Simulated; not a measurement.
# Simulated STM of Pd(111)-(√3×√3)R30°-P, fcc site, part 3 of 3

Aim: Tersoff-Hamann images and vacuum spectra of Pd(111)-(√3×√3)R30°-P, fcc site.

Plane-wave DFT, PBE-D3(BJ), built-in PAW (the session's first sound run).

So far, work function, upper face (eV): step 2 (relaxation, PBE D3(BJ)) 5.00; step 3 (band densities for the images, PBE D3(BJ)) 5.01; step 4 (another functional: hamiltonian.xc = "r2scan") 5.15.

## Step 5: Another functional: hamiltonian.xc = "rpbe"

This step: plane-wave DFT, RPBE, built-in PAW; Tersoff-Hamann images, but for the change named below.

The geometry is kept and the functional is RPBE; other changes against the main runs: but for the change named below files and no dispersion term, which doesn't act on the electrons.

File input.yaml:

```yaml
crystal:
  lattice:
    - [4.7642575497, 0.0, 0.0]
    - [2.3821287749, 4.1259680682, 0.0]
    - [0.0, 0.0, 25.6797505889]
  atoms:
    - { symbol: Pd, position: [1.7e-09, 0.0, 0.3310000995] }
    - { symbol: Pd, position: [0.3333333333, 0.3333333317, 0.3310000995] }
    - { symbol: Pd, position: [0.666666665, 0.6666666683, 0.3310000995] }
    - { symbol: Pd, position: [0.0, 0.6666666667, 0.4184578238] }
    - { symbol: Pd, position: [0.3333333333, 0.0, 0.4184578238] }
    - { symbol: Pd, position: [0.6666666667, 0.3333333333, 0.4184578238] }
    - { symbol: Pd, position: [0.0001650398, 0.3331682936, 0.5065553049] }
    - { symbol: Pd, position: [0.3333333333, 0.6668317064, 0.5065553049] }
    - { symbol: Pd, position: [0.6665016269, 0.0, 0.5065553049] }
    - { symbol: Pd, position: [-0.0053907679, 0.0, 0.5966835035] }
    - { symbol: Pd, position: [0.3333333333, 0.3387241012, 0.5966835035] }
    - { symbol: Pd, position: [0.6720574345, 0.6612758988, 0.5966835035] }
    - { symbol: P, position: [0.3333333333, 1.0, 0.6559827485] }
kpoints:
  mp_grid: { grid: [18, 18, 1] }
hamiltonian:
  xc: rpbe
scf:
  occupations: { method: fermi_dirac, width: 0.05 }
  convergence: { dr2_threshold: 1.0e-09 }
  n_extra_bands: 26
efield:
  axis: 3
  dipole_correction: true
  ramp_position: 0.97
  ramp_width: 0.06
output:
  band_densities: [{ e_range: [-1.0, 0] }, { e_range: [0, 1.0] }]
  write_potential: true
  write_density: true
  volumetric_format: npy
```

Started as:

```
> dft run input.yaml --threads 4 --pin off --max-ram 12288MiB --backend cpu --events-out ev --progress --plain --runs-dir out
```

Numbers of over 12 decimals in the logs are rounded to 6 here.

The program printed:

```text
[...]
Crystal: 13 atoms, lattice volume = 504.791 Å³
Basis set: ecut = 420 eV, 9811 PW (Γ)
Bands: 137, of which v1, the nominal top of the filled ones, is band 111 counted from 1 (110 counted from 0)
Symmetry: 6 space group operations
[...]
k-points: 37 of 324 (time reversal used)
[...]
SCF iter   1: F=—  HF=-84524.522013 eV  |F-HF|=—  |Δ(HF+E_count)|=         —  Δρ=1.05e-2  dr2=4.42e0  ethr=1.77e-3  p=0.032 e·Å  D=1.15e-2 V/Å  ΔV_dip=-0.30 eV  dr2_dipole=8.27e-1  V_vac-E_F(+/−)=4.65/4.95 eV  ⟨swp⟩=8.4  Hψ=23717  notcnv=0  defer=330
[...]
SCF iter  16: F=-84524.378316 eV  HF=-84524.378316 eV  |F-HF|=0.00e0  |Δ(HF+E_count)|=   1.11e-9  Δρ=1.33e-7  dr2=4.02e-10  ethr=1.00e-12  p=0.013 e·Å  D=4.70e-3 V/Å  ΔV_dip=-0.12 eV  dr2_dipole=4.54e-11  V_vac-E_F(+/−)=4.93/5.05 eV  ⟨swp⟩=17.0  Hψ=20210  notcnv=0
SCF 1 converged in 16 iterations: F = -84524.378316 eV  dr2 = 4.02e-10
[...]
SCF converged after 16 iterations
Free energy (F): -84524.378316 eV
[...]
Internal energy: -84524.201811 eV  (E = F + TS)
E sigma→0 (E₀):  -84524.290064 eV
Entropy (-TS):   -0.176505 eV (-13.577 meV/atom)
Fermi energy:    4.218053 eV
Dipole field:    D = 0.004692 V/Å  (p = 0.013089 e·Å, saw-weighted, corrected)
Work function:   Φ+ = 4.9273 eV   Φ− = 5.0478 eV
[...]
--- Band table (eV; the first three rows and the last of 37) ---
  k-point 0: bands = [... 107 lower, 3.8716, 3.9875, 3.9943, 4.0806, 4.0806, 4.6588, 5.3534, 5.3534, ... 22 higher]
  k-point 1: bands = [... 107 lower, 3.8878, 4.0056, 4.0282, 4.0432, 4.0834, 4.6981, 5.3323, 5.3580, ... 22 higher]
  k-point 2: bands = [... 107 lower, 3.9009, 3.9509, 4.0817, 4.0935, 4.1540, 4.7597, 5.3680, 5.3837, ... 22 higher]
  k-point 36: bands = [... 107 lower, 3.7972, 3.8262, 3.8320, 3.8416, 3.8416, 4.1473, 4.1473, 4.1622, ... 22 higher]
--- Band densities, each state counted as filled ---
  window                                       electrons  max residual (eV)  cut levels
  e_range: [-1, 0]                             24.117284             4.4e-6           0
  e_range: [0, 1]                               7.123457             3.5e-4           0
```

Run time: 96 s. Hardware: 4 threads of Intel Xeon Platinum 8259CL at 2.50GHz (Skylake/Cascade Lake), shared host; peak memory 3.4 GiB; 6.3 min of CPU time.

Numbers from this step:

```
energy at zero smearing        : -84524.2901 eV
work function, upper face      : 4.927 eV
work function, lower face      : 5.048 eV
dipole along the normal        : 0.01309 e·Å
decay constant at -1 V         : 1.314 Å⁻¹
decay constant at +1 V         : 1.188 Å⁻¹
step between the vacuum levels : -0.1205 eV
```

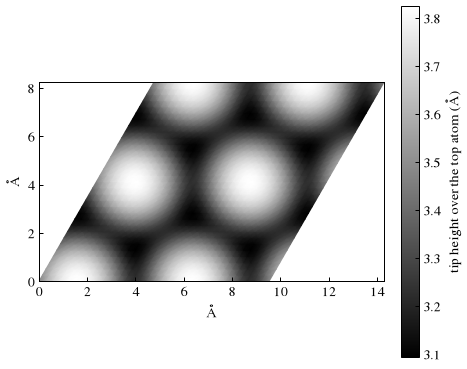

Tip height over the top atom over a1 and a2. Constant current at the density 1.543e-05 e/Å^3, sample bias -1 V. The cell is repeated, with its origin at the lower left corner.

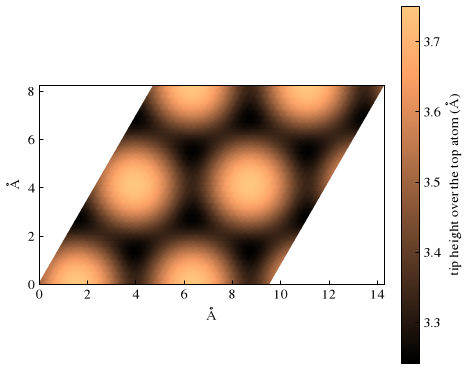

Tip height over the top atom over a1 and a2. Constant current at the density 2.941e-05 e/Å^3, sample bias +1 V. The cell is repeated, with its origin at the lower left corner.

The work function comes to 4.93 eV, -0.08 eV from the first level.

## Step 6: The same run with other settings

This step: plane-wave DFT, PBE-D3(BJ), built-in PAW; Tersoff-Hamann images.

A run with a changed input: it repeats the earlier run that gave the images with kpoints.mp_grid.grid from [18, 18, 1] to [4, 4, 1]; its output block differs too.

input.yaml, as its differences from that of step 5:

```diff
@@ -20,5 +20,6 @@
 kpoints:
-  mp_grid: { grid: [18, 18, 1] }
+  mp_grid: { grid: [4, 4, 1] }
 hamiltonian:
-  xc: rpbe
+  xc: pbe
+  dispersion: d3bj
 scf:
```

The program printed:

```text
[...]
Crystal: 13 atoms, lattice volume = 504.791 Å³
Basis set: ecut = 420 eV, 9811 PW (Γ)
Bands: 137, of which v1, the nominal top of the filled ones, is band 111 counted from 1 (110 counted from 0)
Symmetry: 6 space group operations
[...]
k-points: 4 of 16 (time reversal used)
[...]
SCF iter   1: F=—  HF=-84434.884164 eV  |F-HF|=—  |Δ(HF+E_count)|=         —  Δρ=1.04e-2  dr2=4.29e0  ethr=1.77e-3  p=0.032 e·Å  D=1.15e-2 V/Å  ΔV_dip=-0.30 eV  dr2_dipole=5.62e-1  V_vac-E_F(+/−)=4.69/4.99 eV  ⟨swp⟩=8.2  Hψ=2514  notcnv=0  defer=35
[...]
SCF iter  15: F=-84434.748414 eV  HF=-84434.748414 eV  |F-HF|=2.18e-10  |Δ(HF+E_count)|=  2.91e-11  Δρ=1.57e-7  dr2=2.99e-10  ethr=1.00e-12  p=0.025 e·Å  D=9.05e-3 V/Å  ΔV_dip=-0.23 eV  dr2_dipole=1.28e-11  V_vac-E_F(+/−)=4.98/5.22 eV  ⟨swp⟩=15.5  Hψ=2471  notcnv=0
SCF 1 converged in 15 iterations: F = -84434.748414 eV  dr2 = 2.99e-10
[...]
SCF converged after 15 iterations
Free energy (F): -84434.748414 eV
[...]
Internal energy: -84434.575483 eV  (E = F + TS)
E sigma→0 (E₀):  -84434.661949 eV
Entropy (-TS):   -0.172931 eV (-13.302 meV/atom)
Fermi energy:    4.115498 eV
Dipole field:    D = 0.009042 V/Å  (p = 0.025224 e·Å, saw-weighted, corrected)
Work function:   Φ+ = 4.9846 eV   Φ− = 5.2168 eV
[...]
--- Band table (eV) ---
  k-point 0: bands = [... 107 lower, 3.7761, 3.8846, 3.8912, 3.9835, 3.9835, 4.5275, 5.2300, 5.2300, ... 22 higher]
  k-point 1: bands = [... 107 lower, 3.8815, 3.9480, 4.0323, 4.1468, 4.2417, 4.7476, 5.2215, 5.5381, ... 22 higher]
  k-point 2: bands = [... 107 lower, 3.8873, 3.9306, 3.9633, 4.1454, 4.2573, 4.4809, 4.5120, 4.6506, ... 22 higher]
  k-point 3: bands = [... 107 lower, 3.8206, 4.0136, 4.0610, 4.0730, 4.1543, 4.3457, 4.4971, 4.9686, ... 22 higher]
--- Band densities, each state counted as filled ---
  window                                       electrons  max residual (eV)  cut levels
  e_range: [-1, 0]                             22.625000             3.4e-6           0
  e_range: [0, 1]                               8.000000             7.3e-5           0
```

Wall time 12 s (4 threads); peak memory 1.3 GiB; 36 s of CPU time.

| quantity | this run | earlier run | difference |
| --- | --- | --- | --- |
| work function, upper face (eV) | 4.985 | 5.011 | -0.026 |
| work function, lower face (eV) | 5.217 | 5.238 | -0.022 |
| dipole along the normal (e·Å) | 0.02522 | 0.02475 | 4.8e-4 |
| decay constant at -1 V (Å⁻¹) | 1.342 | 1.328 | 0.014 |
| corrugation at -1 V, setpoint from 3.5 Å (Å) | 0.8324 | 0.7459 | 0.086 |
| decay constant at +1 V (Å⁻¹) | 1.197 | 1.203 | -0.0062 |
| corrugation at +1 V, setpoint from 3.5 Å (Å) | 0.4709 | 0.5198 | -0.049 |

What moves beyond 0.01 in its unit (for the dipole 0.5 % and 5e-5 e·Å, for corrugations under 0.1 Å a tenth of their size): corrugation at -1 V, setpoint from 3.5 Å (+0.0865 Å), corrugation at +1 V, setpoint from 3.5 Å (-0.0489 Å), dipole along the normal (+0.000477 e·Å), work function, upper face (-0.0261 eV) and work function, lower face (-0.0217 eV), among others.

The change shows in the results, which are not taken further.

## Step 7: A changed input

Another changed input: it repeats the earlier run that gave the images with scf.convergence.dr2_threshold from 1e-09 to 1e-11 and scf.lower_state_search to off; its output block differs too.

input.yaml, as its differences from that of step 6:

```diff
@@ -20,3 +20,3 @@
 kpoints:
-  mp_grid: { grid: [4, 4, 1] }
+  mp_grid: { grid: [18, 18, 1] }
 hamiltonian:
@@ -26,4 +26,5 @@
   occupations: { method: fermi_dirac, width: 0.05 }
-  convergence: { dr2_threshold: 1.0e-09 }
+  convergence: { dr2_threshold: 1.0e-11 }
   n_extra_bands: 26
+  lower_state_search: "off"
 efield:
```

The program printed:

```text
[...]
Crystal: 13 atoms, lattice volume = 504.791 Å³
Basis set: ecut = 420 eV, 9811 PW (Γ)
Bands: 137, of which v1, the nominal top of the filled ones, is band 111 counted from 1 (110 counted from 0)
Symmetry: 6 space group operations
[...]
k-points: 37 of 324 (time reversal used)
[...]
SCF iter   1: F=—  HF=-84434.853927 eV  |F-HF|=—  |Δ(HF+E_count)|=         —  Δρ=1.05e-2  dr2=5.06e0  ethr=1.77e-3  p=0.032 e·Å  D=1.15e-2 V/Å  ΔV_dip=-0.30 eV  dr2_dipole=9.29e-1  V_vac-E_F(+/−)=4.70/4.99 eV  ⟨swp⟩=8.5  Hψ=23826  notcnv=0  defer=319
[...]
SCF iter  18: F=-84434.715044 eV  HF=-84434.715044 eV  |F-HF|=4.37e-11  |Δ(HF+E_count)|=  3.20e-10  Δρ=1.17e-8  dr2=2.63e-12  ethr=1.00e-12  p=0.025 e·Å  D=8.87e-3 V/Å  ΔV_dip=-0.23 eV  dr2_dipole=2.18e-13  V_vac-E_F(+/−)=5.01/5.24 eV  ⟨swp⟩=2.0  Hψ=8838  notcnv=0
SCF 1 converged in 18 iterations: F = -84434.715044 eV  dr2 = 2.63e-12
[...]
SCF converged after 18 iterations
Free energy (F): -84434.715044 eV
[...]
Internal energy: -84434.537117 eV  (E = F + TS)
E sigma→0 (E₀):  -84434.626081 eV
Entropy (-TS):   -0.177927 eV (-13.687 meV/atom)
Fermi energy:    4.094419 eV
Dipole field:    D = 0.008873 V/Å  (p = 0.024753 e·Å, saw-weighted, corrected)
Work function:   Φ+ = 5.0107 eV   Φ− = 5.2385 eV
[...]
--- Band table (eV; the first three rows and the last of 37) ---
  k-point 0: bands = [... 107 lower, 3.7497, 3.8631, 3.8701, 3.9613, 3.9613, 4.5220, 5.2362, 5.2362, ... 22 higher]
  k-point 1: bands = [... 107 lower, 3.7658, 3.8825, 3.9044, 3.9196, 3.9639, 4.5642, 5.2095, 5.2409, ... 22 higher]
  k-point 2: bands = [... 107 lower, 3.7752, 3.8281, 3.9615, 3.9707, 4.0309, 4.6283, 5.2504, 5.2616, ... 22 higher]
  k-point 36: bands = [... 107 lower, 3.6627, 3.6893, 3.7095, 3.7161, 3.7161, 4.0260, 4.0260, 4.0420, ... 22 higher]
--- Band densities, each state counted as filled ---
  window                                       electrons  max residual (eV)  cut levels
  e_range: [-1, 0]                             24.043210             3.8e-7           0
  e_range: [0, 1]                               7.197531             4.7e-4           0
```

Run time: 100 s. Hardware: 4 threads; peak memory 3.4 GiB.

Numbers from this step:

| Quantity | Value |
| --- | --- |
| energy at zero smearing | -84434.6261 eV |
| work function, upper face | 5.011 eV |
| work function, lower face | 5.239 eV |
| dipole along the normal | 0.02475 e·Å |
| decay constant at -1 V | 1.328 Å⁻¹ |
| decay constant at +1 V | 1.203 Å⁻¹ |
| step between the vacuum levels | -0.2279 eV |

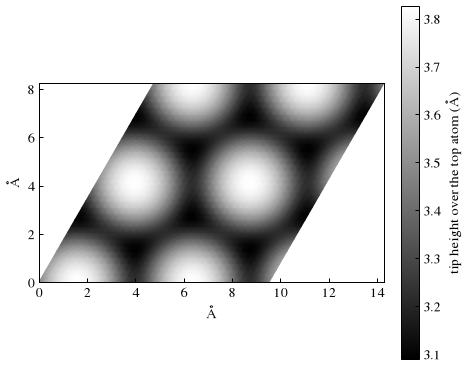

Tip height over the top atom over a1 and a2. Constant current at the density 1.385e-05 e/Å^3, sample bias -1 V. The cell is repeated, with its origin at the lower left corner.

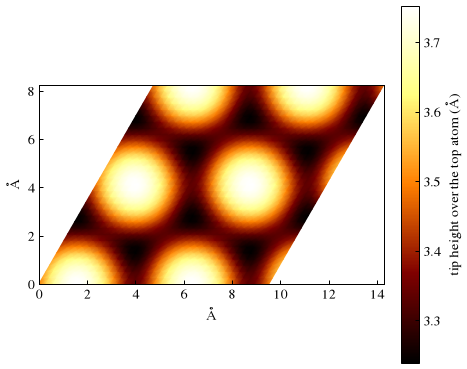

Tip height over the top atom over a1 and a2. Constant current at the density 2.571e-05 e/Å^3, sample bias +1 V. The cell is repeated, with its origin at the lower left corner.

| quantity | this run | earlier run | difference |
| --- | --- | --- | --- |
| work function, upper face (eV) | 5.011 | 5.011 | -3.1e-5 |
| work function, lower face (eV) | 5.239 | 5.238 | 2.4e-5 |
| dipole along the normal (e·Å) | 0.02475 | 0.02475 | 6.0e-6 |
| decay constant at -1 V (Å⁻¹) | 1.328 | 1.328 | 1.5e-6 |
| corrugation at -1 V, setpoint from 3.5 Å (Å) | 0.7459 | 0.7459 | 6.3e-7 |
| decay constant at +1 V (Å⁻¹) | 1.203 | 1.203 | 3.4e-6 |
| corrugation at +1 V, setpoint from 3.5 Å (Å) | 0.5198 | 0.5198 | -7.1e-6 |

Nothing in the table moves by 0.01 in its unit (for the dipole 0.5 % and 5e-5 e·Å). The run took 18 SCF cycles against 15.

## Step 8: Outcome

```
work function                                                         : 5.01 eV
filled states, sample bias -0.3 V, setpoint the mean density at 3.5 Å : corrugation 0.72 Å, highest over P
filled states, sample bias -1 V, setpoint the mean density at 3.5 Å   : corrugation 0.75 Å, highest over P
filled states, sample bias -2 V, setpoint the mean density at 3.5 Å   : corrugation 0.74 Å, highest over P
empty states, sample bias +0.3 V, setpoint the mean density at 3.5 Å  : corrugation 0.44 Å, highest over P
empty states, sample bias +1 V, setpoint the mean density at 3.5 Å    : corrugation 0.52 Å, highest over P
empty states, sample bias +2 V, setpoint the mean density at 3.5 Å    : corrugation 0.56 Å, highest over P
```

The bright spots lie over P in the filled states and over P in the empty states, with corrugations from 0.44 to 0.75 Å. Between 3 and 5 Å the density falls as exp(−2κz) with κ from 1.07 to 1.37 Å⁻¹, so the current drops by a factor of 8.4 to 15 per ångström. The Tersoff-Hamann model takes an s-wave tip and leaves out forces between tip and sample. The in-plane cell was held at the value typed in, not relaxed. Spin-orbit coupling is left out, which matters for the bands of elements this heavy.

[Logs are printed without paths, hosts, clocks, repeated set-up lines and the standing remarks that a program may print on its own settings, such as how far it seeks lower states.]

[Hosts, paths, dates, database ids (printed as entryN), source tags and the programs' standing remarks are cut or masked in the printed files.]
